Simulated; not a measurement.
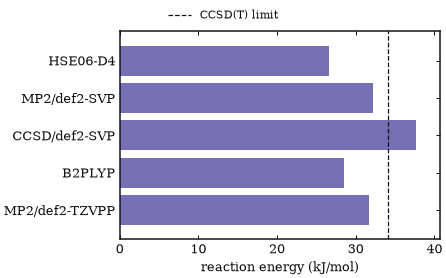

Electronic reaction energy of C₃H₆F₂ (CC(C)(F)F) + HCl (Cl) → C₂H₃ClF₂ (CC(F)(F)Cl) + CH₄ (C) (SMILES in brackets) at several levels (functionals in def2-TZVPP unless a basis is named), isolated molecules at PBE0-D4 triple-zeta geometries, minima by their frequencies, no zero-point or thermal terms. The line is frozen-core CCSD(T) at the basis limit (MP2 extrapolated from triple and quadruple zeta, plus CCSD(T) less MP2 in a smaller set). B2PLYP holds a correlation term that converges slowly with the basis, so part of the distance to the limit is basis error. No dispersion term is added to B2PLYP. The distance of MP2/def2-SVP, CCSD/def2-SVP and MP2/def2-TZVPP to the limit includes basis error.

Q: Which level comes closest to the line (CCSD(T) limit), and which misses most?

A: Closest MP2/def2-SVP (32.2 kJ/mol), against 34.1 kJ/mol; farthest HSE06-D4 (26.6 kJ/mol).

Q: What range do the values span, the line included?

A: From 26.6 kJ/mol (HSE06-D4) to 37.7 kJ/mol (CCSD/def2-SVP).
